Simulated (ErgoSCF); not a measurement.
**GeH3 (SMILES [GeH3]) at UB3LYP/pc-1 (careful steps 2)**

Wanted: the energy of GeH3. 

Program for the calculation: ErgoSCF 3.8.

### Step 1. The structure to begin with

GeH3: 4 atoms, total charge 0, spin state doublet. As SMILES, `[GeH3]`. The shape is that of a PBE0-D4/def2-TZVP optimisation.

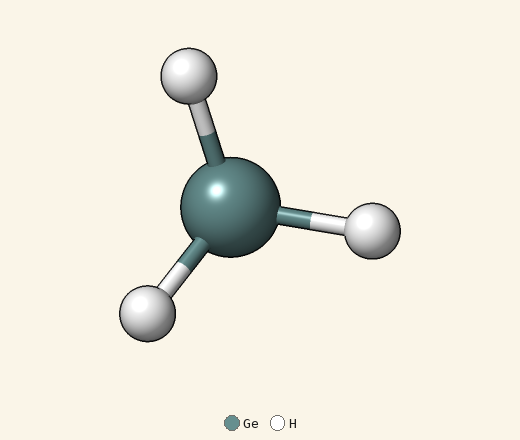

Viewed from a chosen angle; germanium teal, hydrogen white.

### Step 2. The energy at UB3LYP/pc-1 (careful steps 2)

Input file ergo.in:

```
set_nthreads("env")
molecule_inline Angstrom
Ge 0.214600 -0.125900 -0.249400
H  1.055000 0.109600 1.018300
H  -0.882800 -1.175900 -0.000100
H  -0.386800 1.192200 -0.768800
EOF
scf.use_diis_always = 1
scf.no_of_careful_first_scf_steps = 2
scf.convergence_threshold = 1e-06
scf.output_mulliken_pop = 1
XC.type = "LMG"
scf.starting_guess_disturbance = 0.05
basis = "pc-1"
scf.max_number_of_iterations = 67
spin_polarization = 1
tmpdir = "."
run "B3LYP-G"
```

The basis set pc-1 is read from a file made from the Basis Set Exchange's data (not shown).

Command:

```
$ ergo < ergo.in
```

Standard output:

```text
INMA ERGO version 3.8
[... 34 lines left out ...]
INSC nuclearEnergy, energy_2el, energy = 33.632093, 314.157138, -1171.301834
[... 27 lines left out ...]
INSC nuclearEnergy, energy_2el, energy = 33.632093, 910.761282, -2073.629187
[... 27 lines left out ...]
INSC nuclearEnergy, energy_2el, energy = 33.632093, 845.380237, -2078.690023
[... 27 lines left out ...]
INSC nuclearEnergy, energy_2el, energy = 33.632093, 850.917024, -2078.725454
[... 27 lines left out ...]
INSC nuclearEnergy, energy_2el, energy = 33.632093, 851.369166, -2078.725724
[... 27 lines left out ...]
INSC nuclearEnergy, energy_2el, energy = 33.632093, 851.365141, -2078.725724
[... 27 lines left out ...]
INSC nuclearEnergy, energy_2el, energy = 33.632093, 851.365145, -2078.725724
[... 9 lines left out ...]
INSC SCF: dipole_moment_z [atomic units] =      -0.02866050
[... 10 lines left out ...]
INSC Sum of Mulliken atomic spin densities:       1.0000000
```

Run time: 22 s. Hardware: 1 thread of Arm Neoverse V2, shared host.

### Step 3. What came out

Level: UB3LYP/pc-1 (careful steps 2).

| quantity | value |
| --- | --- |
| total energy | -2078.72572 Eh |
| dipole moment | 0.10 D |
| ⟨S²⟩ | 0.751 |
